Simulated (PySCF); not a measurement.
System: HAt.

```xyz
2

H     0.0000    0.0000   -1.6929
At    0.0000    0.0000    0.0081
```

Core potentials replace the inner electrons of At.

All numbers below come from PySCF, PBE0/def2-TZVP, non-relativistic Hamiltonian with scalar-relativistic core potentials where named, at a bond length of 1.701 Å.

### What will maps of the electron density and electron localisation function show?

At–H (1.70 Å): ρ at the midpoint is about 1.5 e/Å³; the ELF climbs to about 1 towards the hydrogen, as it does in any bond to H.

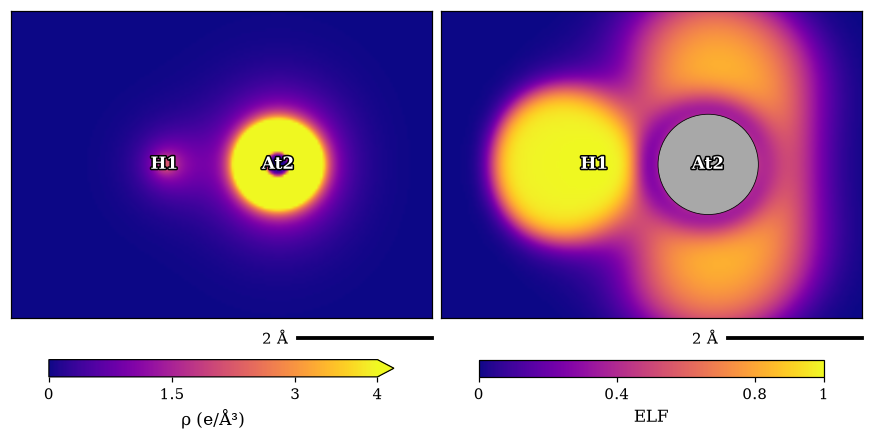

Computed electron density and electron localisation function on a plane that holds the molecular axis, in this order. Grey discs cover the atomic cores in the ELF map. 
